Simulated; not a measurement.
# GdCd: single-point calculation

- system: GdCd (Pm-3m, 4 atoms in the cell)
- method: DFT PBE+U, scalar-relativistic, plane waves, PAW, Ueff = 6 eV on Gd f, spin-polarised

The structure was built on a prototype by a generator; it need not be a known phase. It belongs to a series of runs on one base structure; here: coarse mesh, to find the state of the open shells. Figures and captions count atoms from 1; the log counts them from 0 in places.

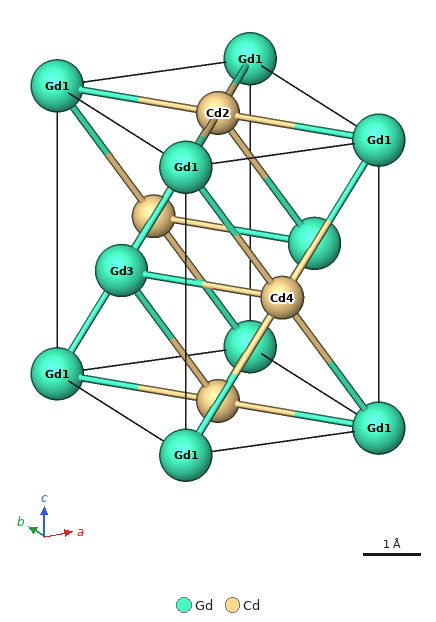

**Figure 1.** The input geometry (ball-and-stick view of the reduced cell, seen slightly off an axis; atoms are numbered from 1 in the order of the input). An atom can appear more than once, as a periodic image.

### The input
```yaml
crystal:
  lattice:
    - [3.7856738153, 0.0, 0.0]
    - [0.0, 3.7856738153, 3.7856738153]
    - [0.0, 0.0, 7.5713476306]
  atoms:
    - { symbol: Gd, position: [0.0, 0.0, 0.0], spin: 7.0 }
    - { symbol: Cd, position: [0.5, 0.5, 0.0] }
    - { symbol: Gd, position: [0.0, 0.0, 0.5], spin: -7.0 }
    - { symbol: Cd, position: [0.5, 0.5, 0.5] }
basis:
  ecutwfc: 420
  ecutrho_ratio: 4
kpoints:
  mp_grid: { grid: [4, 4, 4] }
hamiltonian:
  xc: pbe
  hubbard: { sites: [{ species: Gd, l: f, u_eff: 6.0 }] }
scf:
  occupations: { method: gaussian, width: 0.05 }
output:
  forces: true
  stress: true
  eigenvalues: true
  populations: true
  hubbard: { sites: [{ species: Gd, l: f }] }
magnetization:
  spin_polarized: true
```

Hardware: 2 threads of Arm Neoverse V2, 24 GiB of memory available, shared host.

Run as:
```bash
dft run input.yaml --threads 2 --pin off --max-ram 2662MiB --backend cpu --events-out ev --progress --plain --runs-dir out
```

### Log
```
Gd: projections on atomic orbitals take those of the free atom [Kr 4d10] 4f7 5s2 5p6 5d1 6s2, of charge +0.00 (hamiltonian.pseudopotentials.projection_atoms); the dataset's partial waves leave at most 2.5e-4 of an orbital's norm unspanned inside its sphere
Cd: projections on atomic orbitals take those of the free atom [Ar 3d10] 4s2 4p6 4d10 5s2, of charge +0.00 (hamiltonian.pseudopotentials.projection_atoms); the dataset's partial waves leave at most 1.3e-5 of an orbital's norm unspanned inside its sphere
Engine: dft, aarch64-unknown-linux-gnu
Pseudopotentials: kind: paw
Pseudopotential: Gd, paw, valence charge 18, recommended cutoff 420 eV (normal), Gd.paw
Pseudopotential: Cd, paw, valence charge 20, recommended cutoff 420 eV (normal), Cd.paw
Functional definition: PBE
  parameter kappa = 0.804
  parameter beta = 0.06672455060314922
  exchange = pbe_x(kappa = kappa, mu = beta*pi^2/3)
  correlation = pbe_c(beta = beta)
Crystal: 4 atoms, lattice volume = 108.507 Å³
Basis set: ecut = 420 eV, 2101 PW (Γ), exchange–correlation on 54×72×108 points (8 copies of the dense FFT grid, shifted against one another)
Bands: 54, of which v1, the nominal top of the filled ones, is band 38 counted from 1 (37 counted from 0)
Symmetry: 16 space group operations
Space group: P4/mmm (ITA 123), of the structure as read, at distance tolerance 4.8e-5 Å
Magnetic group: BNS 123.349 (UNI 1009), of the structure as read, at distance tolerance 4.8e-5 Å
k-points: 18 of 64
Non-local potential: Gd, projectors of the file, l = 0: 3, l = 1: 2, l = 2: 2, l = 3: 3
Non-local potential: Cd, projectors of the file, l = 0: 3, l = 1: 2, l = 2: 2, l = 3: 1
PAW form: soft (Blöchl's): semilocal exchange-correlation on the pseudo side does not see the compensation charge
PAW one-centre angular grid: Gd, 590 points (default); XC on 64 Gauss nodes
PAW one-centre angular grid: Cd, 590 points (default); XC on 64 Gauss nodes
Initial density: superposition of atomic densities (chi_scale 0.1, normalization cell)
Starting moments: Σ|m| = 14 μB on 2 of 4 sites
Starting magnetic order: antiferromagnet; a translation exchanges its spin sublattices: spin-degenerate at every k-point
Initial wavefunctions: pseudopotential atomic-orbital guess
Functional: x = pbe(κ = 0.804, μ = 0.2195149727645171), c = pbe(β = 0.06672455060314922)
iter 1 solved again at ethr=2.75e-3 eV; its pass at ethr=3.10e-3 eV (dr2=2.09e0 eV) is discarded
SCF iter   1: F=—  HF=-35172.649964 eV  |F-HF|=—  |Δ(HF+E_count)|=         —  Δρ=3.26e-2 (↑3.26e-2 ↓3.26e-2)  dr2=2.09e0  dr2_m=5.89e-1  M=0.000 μB ∫|m|=14.590 μB  β_m=0.30  ethr=2.75e-3  ⟨swp⟩=1.7  Hψ=4297  notcnv=0
Mixer restart at iter 1: flushing history
preconditioner: auto → Kerker (q_TF=auto, 2.571 Å⁻¹)  [metal: Δε(μ)=0.039 eV  Ē_g=11.940 eV  σ=0.050 eV  W_gap=0.40  n_scr=30 (ndim 8)  ℏωp=26.7 eV  f_vac=0.000  D(μ)=5.53/eV (n_scr^D=46)]
spin=Collinear: Kerker preconditioning applied to the charge; magnetization (m = ρ↑ − ρ↓) channel mixes plain (no charge-response kernel on spin).
SCF iter   2: F=—  HF=-35173.133685 eV  |F-HF|=—  |Δ(HF+E_count)|=   4.84e-1  Δρ=2.57e-2 (↑2.57e-2 ↓2.57e-2)  dr2=1.13e0  dr2_m=4.14e-1  M=0.000 μB ∫|m|=14.729 μB  β_m=0.56  ethr=2.74e-3  ⟨swp⟩=2.6  Hψ=1257  notcnv=0
SCF iter   3: F=—  HF=-35174.323977 eV  |F-HF|=—  |Δ(HF+E_count)|=    1.19e0  Δρ=4.15e-3 (↑4.15e-3 ↓4.15e-3)  dr2=6.91e-2  dr2_m=4.76e-3  M=0.000 μB ∫|m|=15.122 μB  β_m=0.63  ethr=1.49e-3  ⟨swp⟩=3.0  Hψ=1844  notcnv=0  defer=184
SCF iter   4: F=—  HF=-35174.301574 eV  |F-HF|=—  |Δ(HF+E_count)|=   2.24e-2  Δρ=1.73e-3 (↑1.73e-3 ↓1.73e-3)  dr2=7.56e-3  dr2_m=1.31e-3  M=0.000 μB ∫|m|=15.238 μB  β_m=0.81  ethr=9.10e-5  ⟨swp⟩=2.4  Hψ=1788  notcnv=0  defer=188
SCF iter   5: F=—  HF=-35174.314430 eV  |F-HF|=—  |Δ(HF+E_count)|=   1.29e-2  Δρ=8.00e-4 (↑8.00e-4 ↓8.00e-4)  dr2=1.52e-3  dr2_m=3.85e-4  M=0.000 μB ∫|m|=15.325 μB  β_m=0.91  ethr=9.94e-6  ⟨swp⟩=2.2  Hψ=1607  notcnv=0  defer=188
SCF iter   6: F=—  HF=-35174.315641 eV  |F-HF|=—  |Δ(HF+E_count)|=   1.21e-3  Δρ=3.16e-4 (↑3.16e-4 ↓3.16e-4)  dr2=2.82e-4  dr2_m=5.22e-5  M=0.000 μB ∫|m|=15.369 μB  β_m=0.95  ethr=1.99e-6  ⟨swp⟩=2.0  Hψ=1522  notcnv=0  defer=188
SCF iter   7: F=—  HF=-35174.315731 eV  |F-HF|=—  |Δ(HF+E_count)|=   9.04e-5  Δρ=1.09e-4 (↑1.09e-4 ↓1.09e-4)  dr2=6.61e-5  dr2_m=4.19e-6  M=0.000 μB ∫|m|=15.382 μB  β_m=0.98  ethr=3.71e-7  ⟨swp⟩=2.0  Hψ=1423  notcnv=0  defer=188
SCF iter   8: F=—  HF=-35174.315755 eV  |F-HF|=—  |Δ(HF+E_count)|=   2.32e-5  Δρ=5.94e-5 (↑5.94e-5 ↓5.94e-5)  dr2=1.35e-5  dr2_m=9.97e-8  M=0.000 μB ∫|m|=15.384 μB  β_m=0.79  ethr=8.70e-8  ⟨swp⟩=2.1  Hψ=1539  notcnv=0  defer=188
SCF iter   9: F=—  HF=-35174.315744 eV  |F-HF|=—  |Δ(HF+E_count)|=   1.01e-5  Δρ=1.38e-5 (↑1.38e-5 ↓1.38e-5)  dr2=3.47e-7  dr2_m=1.03e-7  M=0.000 μB ∫|m|=15.386 μB  β_m=0.89  ethr=1.78e-8  ⟨swp⟩=2.0  Hψ=1540  notcnv=0  defer=188
SCF iter  10: F=—  HF=-35174.315745 eV  |F-HF|=—  |Δ(HF+E_count)|=   5.44e-7  Δρ=6.56e-6 (↑6.56e-6 ↓6.56e-6)  dr2=7.44e-8  dr2_m=2.46e-8  M=0.000 μB ∫|m|=15.385 μB  β_m=0.88  ethr=4.56e-10  ⟨swp⟩=2.2  Hψ=1610  notcnv=0  defer=188
SCF iter  11: F=-35174.315745 eV  HF=-35174.315745 eV  |F-HF|=6.00e-9  |Δ(HF+E_count)|=   1.67e-7  Δρ=2.19e-6 (↑2.19e-6 ↓2.19e-6)  dr2=1.19e-8  dr2_m=2.86e-9  M=0.000 μB ∫|m|=15.385 μB  ethr=9.79e-11  ⟨swp⟩=10.1  Hψ=5438  notcnv=0
SCF 1 converged in 11 iterations: F = -35174.315745 eV  dr2 = 1.19e-8
  greatest PAW one-centre occupation: 1.000 electrons in one spin orbital (limit 2), on the Cd atom at site 3 (counted from 0), in its partial waves of l = 0
```

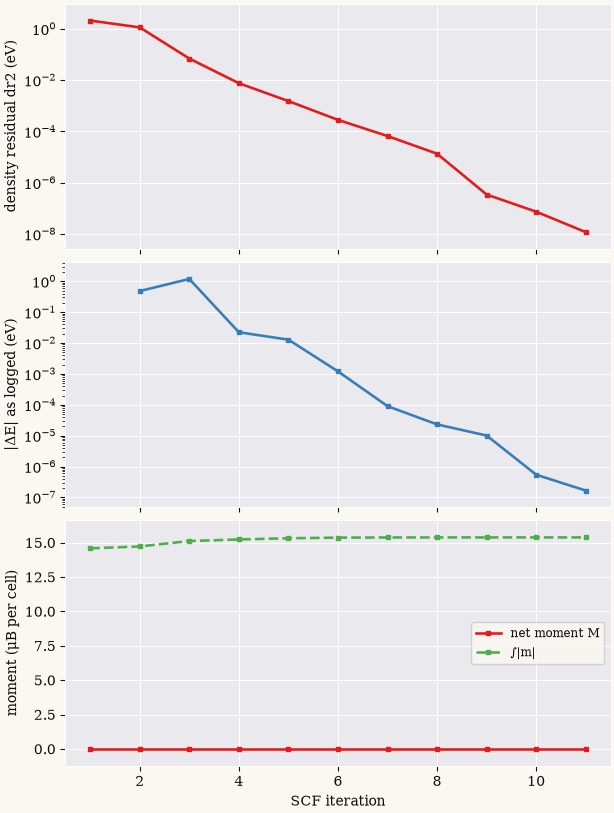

**Figure 2.** Convergence of the self-consistent field: density residual dr2, size of the energy change and magnetic moment against the SCF iteration. The residual falls at every step. The net moment stays at 0.0 μB per cell.

```
WARN: an SCF from ferromagnetic starting moments (-7.00, 0.00, -7.00, 0.00 Bohr magnetons, atom by atom) was not made, by what the run has read of turns of its moments that order reads lower: the deck asks for what bars it, or types moments that do (magnetization.spin_polarized, in the input reference, names some of the keys), or the run goes by scf.lower_state_search: light, the default, which as a rule tries one only behind a close that has lost an order of both signs, or on which an open d or half-filled 4f shell of a PAW file has lost a moment that was set nearer to Hund's than to what is left; or, under a Hubbard U, one that names an f shell that the input leaves bare beside given moments, or a larger moment for a shell of low spin that is given one. standard, with a start from the atoms, tries one behind each close (in a relaxation, ahead of its steps or at their end). To set out from that order, type those moments (crystal.atoms[].spin; where shells were raised to Hund's moment, beside crystal.symmetry.detect: false) under scf.lower_state_search: light. The bands of the close that named these starting moments, or of the one ahead of a search that led to it (under cold or Methfessel-Paxton smearing those of the Gaussian ahead of it) read a cost of -161.35 meV for the turn to them, carried on from a small turn
SCF converged after 11 iterations
Magnetization: 0.0000 μB (38.0000 up, 38.0000 down)
Absolute magnetization: 15.3940 μB (∫|ρ↑−ρ↓|, with the PAW one-centre terms)
Spin contamination: 7.5065 ħ² per cell (⟨S²⟩ above its minimum at these occupations)
Per-site moments (μB) at R_I (Å): [(7.328212153881334, 1.3523769989776855), (-2.506909142668563e-16, 1.3523769989776855), (-7.328212153881334, 1.3523769989776855), (4.082626967197479e-16, 1.3523769989776855)]
Free energy (F): -35174.315745 eV
Harris-Foulkes:  -35174.315745 eV  (|F-HF|=6.00e-9)
Internal energy: -35174.302534 eV  (E = F + TS)
E sigma→0 (E₀):  -35174.309140 eV
Entropy (-TS):   -0.013211 eV (-3.303 meV/atom)
Fermi energy:    13.287034 eV
--- Per-component energies (eV) ---
  E_band       = -917.128694
  E_kinetic    = 1818.684498
  E_local      = -10372.369991  (includes V_loc(G=0)·N_el)
  E_nonlocal   = 630.708392
  E_hartree    = 4637.710189
  E_xc         = -823.538979
  E_vxc        = -953.671514  (∫ρ·V_xc dr)
  E_hubbard    = 0.084016  (on-site DFT+U / exact-exchange correction)
  E_vhub       = -41.889798  (the Hubbard potential's part of the band-sum identity)
  E_paw        = -21055.719925  (= ΣΔE_a)
  E_vpaw       = -1274.012602  (= ΣTr[D̂ρ^β])
  E_aug_tail   = 0.000028  (compensation charges beyond the density's cutoff)
  E_ewald      = -10009.860762
  E_smearing   = -0.013211  (= −TS)
  E_closure    = -0.000000  (closes the sum)
  Σ components = -35174.315745   (vs F -35174.315745, Δ=0.00e0)
--- Forces (eV/Å), atoms counted from 1 ---
  atom   1  Gd    -0.00000000     0.00000000     0.00000000
  atom   2  Cd     0.00000000    -0.00000000     0.00000000
  atom   3  Gd    -0.00000000     0.00000000     0.00000000
  atom   4  Cd    -0.00000000    -0.00000000    -0.00000000
  max |Σ_I F_I| component: 4.42e-29 eV/Å
--- Stress (GPa, compression-positive) ---
       -0.100304       0.000000       0.000000
       -0.000000       0.585151      -0.000000
        0.000000      -0.000000       0.585151
  P = ⅓ Tr σ = 0.3567 GPa (3.567 kbar)
--- Band table (eV; the first three rows and the last of 36) ---
  k-point 0 ↑: bands = ["-89.3195", "-89.3194", "-50.3630", "-50.3630", "-50.3564", "-50.3564", "-50.3526", "-50.3525", "-32.5476", "-29.3335", "-9.9163", "-9.9163", "-9.7804", "-7.5171", "-7.5171", "-7.3020", "4.5729", "4.6016", "4.6197", "4.7182", "4.7182", "4.7266", "4.7266", "4.7395", "4.7399", "4.7399", "4.7408", "4.7442", "4.7611", "4.8503", "4.8547", "4.8547", "5.0545", "6.6534", "9.6979", "12.8930", "13.2066", "13.2066", "13.2877", "13.9924", "15.8014", "15.8014", "15.9516", "15.9516", "16.0275", "16.0478", "16.0606", "16.0606", "16.0614", "17.1934", "17.5385", "17.5385", "18.0232", "18.0369"]
  k-point 1 ↑: bands = ["-89.3195", "-89.3194", "-50.3630", "-50.3630", "-50.3565", "-50.3564", "-50.3526", "-50.3525", "-32.5475", "-29.3334", "-9.9190", "-9.9143", "-9.7809", "-7.5286", "-7.5208", "-7.3032", "4.5636", "4.6287", "4.6327", "4.6413", "4.6919", "4.7126", "4.7180", "4.7259", "4.7451", "4.7543", "4.7751", "4.8088", "4.8205", "4.8523", "4.8751", "4.9405", "4.9963", "7.0889", "9.4677", "12.0472", "13.2123", "13.2991", "13.3286", "14.5007", "15.3151", "15.3943", "15.8267", "15.9319", "16.0112", "16.0245", "16.0560", "16.1031", "16.1275", "16.1774", "16.4565", "17.3494", "17.9991", "18.3324"]
  k-point 2 ↑: bands = ["-89.3195", "-89.3194", "-50.3629", "-50.3629", "-50.3565", "-50.3565", "-50.3526", "-50.3525", "-32.5474", "-29.3334", "-9.9217", "-9.9123", "-9.7814", "-7.5401", "-7.5244", "-7.3044", "4.5443", "4.5893", "4.6409", "4.6723", "4.7003", "4.7010", "4.7179", "4.7450", "4.7545", "4.7913", "4.8234", "4.8267", "4.8488", "4.8490", "4.8835", "4.9035", "5.0077", "8.1802", "8.3507", "12.2583", "13.0857", "13.2156", "13.3745", "13.9340", "14.9595", "14.9684", "15.8422", "15.8452", "15.9064", "15.9919", "16.0535", "16.0832", "16.1215", "16.1865", "16.2305", "17.1355", "17.9304", "18.1797"]
  k-point 17 ↓: bands = ["-89.3194", "-89.3194", "-50.3634", "-50.3623", "-50.3570", "-50.3557", "-50.3537", "-50.3537", "-32.5368", "-29.3201", "-10.0110", "-9.8977", "-9.8977", "-7.5777", "-7.4882", "-7.4882", "4.5735", "4.5979", "4.7156", "4.7211", "4.7211", "4.7250", "4.7250", "4.7275", "4.7287", "4.7318", "4.7474", "4.7474", "4.7486", "4.7574", "4.7574", "5.0615", "5.0615", "9.7019", "9.7019", "12.8986", "13.2133", "13.2133", "13.3768", "13.4216", "13.5645", "15.4806", "15.9690", "15.9795", "15.9795", "16.0302", "16.0440", "16.0440", "16.0798", "16.1371", "16.1371", "16.5241", "18.0439", "18.8010"]
Occupation matrices written to [file]
--- Löwdin populations: 4 sites ---
  site symbol       q [e]    m [muB]
     0     Gd     18.5206     7.7586
     1     Cd     19.0481     0.0000
     2     Gd     18.5206    -7.7586
     3     Cd     19.0481     0.0000
  spilling = 0.011350 (of n_electrons = 76.000000)
--- Occupation matrices: 2 shells (run DFT+U table (all-electron-ortho-atomic); ε = 6.68e-4) ---
  Gd0 f_4F: site group Oh (m-3m); on the run's cell D4h (4/mmm)
  Gd0 f_4F up     Tr n = 6.9978  λ = 1.000 1.000 1.000 1.000 1.000 1.000 1.000  [7× z3 0.14 (T1u 0.43) T1u(0.43)/Eu(0.57)]
  Gd0 f_4F dn     Tr n = 0.0118  λ = 0.001 0.001 0.001 0.002 0.003 0.003 0.003  [3× z3 0.33 (T1u 1.00) T1u(1.00)/Eu(0.67) | xyz 1.00 (A2u 1.00) A2u(1.00)/B1u(1.00) | 3× z(x2-y2) 0.33 (T2u 1.00) T2u(1.00)/Eu(0.67)]
  Gd2 f_4F: site group Oh (m-3m); on the run's cell D4h (4/mmm)
  Gd2 f_4F up     Tr n = 0.0118  λ = 0.001 0.001 0.001 0.002 0.003 0.003 0.003  [3× z3 0.33 (T1u 1.00) T1u(1.00)/Eu(0.67) | xyz 1.00 (A2u 1.00) A2u(1.00)/B1u(1.00) | 3× z(x2-y2) 0.33 (T2u 1.00) T2u(1.00)/Eu(0.67)]
  Gd2 f_4F dn     Tr n = 6.9978  λ = 1.000 1.000 1.000 1.000 1.000 1.000 1.000  [7× z3 0.14 (T1u 0.43) T1u(0.43)/Eu(0.57)]
  Tr n, λ and their labels are of the run-group-symmetrised matrices; stabiliser: 32 of 64 elements of G0×{1,Θ} (closed), max defect 3.0e-15 at τ = 1.4e-4
```

### File populations.tsv
```
# site	symbol	l	j	q_up	q_dn
# orbitals = lowdin
# n_electrons = 76.000000
# spilling = 0.011350
# projection_atom_Gd: [Kr 4d10] 4f7 5s2 5p6 5d1 6s2
# projection_atom_Cd: [Ar 3d10] 4s2 4p6 4d10 5s2
0	Gd	0_5S	-	0.989843	0.991583
0	Gd	0_6S	-	0.475700	0.426710
0	Gd	1_5P	-	2.994304	2.991038
0	Gd	2_5D	-	1.681482	0.958384
0	Gd	3_4F	-	6.998282	0.013276
1	Cd	0_4S	-	0.994265	0.994265
1	Cd	0_5S	-	0.569315	0.569315
1	Cd	1_4P	-	2.997234	2.997234
1	Cd	2_4D	-	4.963237	4.963237
2	Gd	0_5S	-	0.991583	0.989843
2	Gd	0_6S	-	0.426710	0.475700
2	Gd	1_5P	-	2.991038	2.994304
2	Gd	2_5D	-	0.958384	1.681482
2	Gd	3_4F	-	0.013276	6.998282
3	Cd	0_4S	-	0.994265	0.994265
3	Cd	0_5S	-	0.569315	0.569315
3	Cd	1_4P	-	2.997234	2.997234
3	Cd	2_4D	-	4.963237	4.963237
```

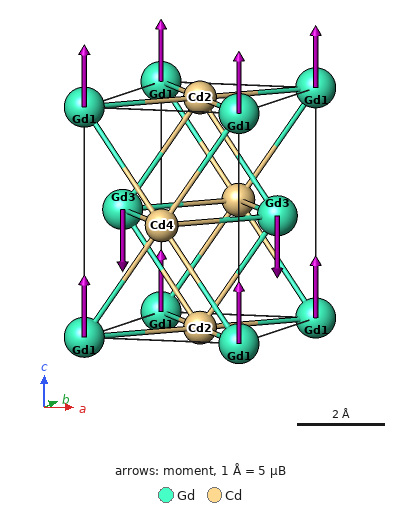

**Figure 3.** Magnetic moments of the sites as pink arrows (ball-and-stick view of the reduced cell, seen slightly off an axis; atoms are numbered from 1 in the order of the input); small moments hardly show. The run is collinear, so the axis drawn is arbitrary. Site moments: Gd1 (7.33 μB); Gd3 (−7.33 μB). They are counted near the atoms and needn't add up to the moment of the cell.

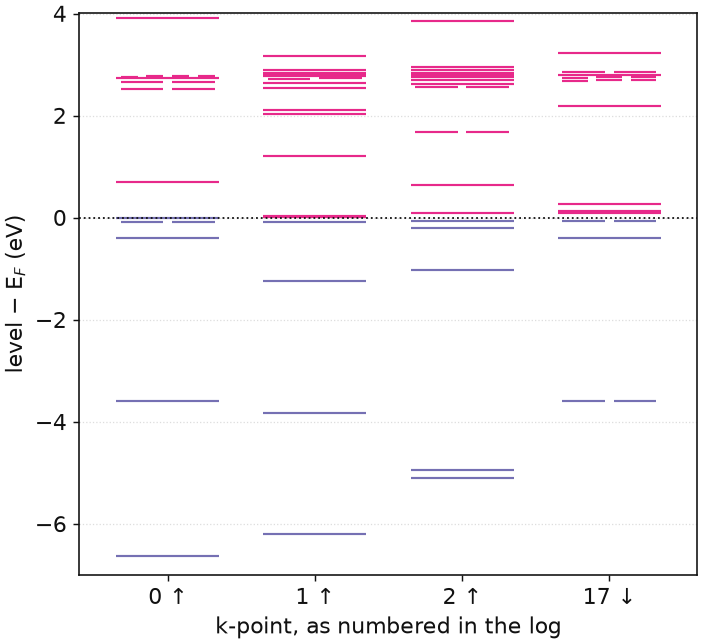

**Figure 4.** Kohn–Sham levels near the Fermi level (dotted) at the few k-points that the log prints; levels within 0.02 eV of each other stand side by side. The system is metallic on the full mesh.

### Results in brief

| quantity | value |
| --- | --- |
| outcome | converged |
| space group (tolerance 0.01 Å) | Pm-3m (221) |
| electrons treated | 76 |
| free energy | −35174.3157 eV |
| Fermi energy | 13.287 eV |
| gap on the k-point mesh | none (metallic) |
| net moment of the cell | 0.00 μB |
| integrated absolute moment | 15.39 μB |
| pressure | 0.36 GPa |
| largest force (length of the vector) | under 0.001 eV/Å |
| wall time | 8.9 s (CPU time 17 s) |
| peak memory | 0.59 GiB |

### Notes

The electronic state found may not be the lowest one. The program warns: another magnetic order may lie lower. DFT+U on an f shell has many self-consistent states, and spin–orbit coupling is left out here.
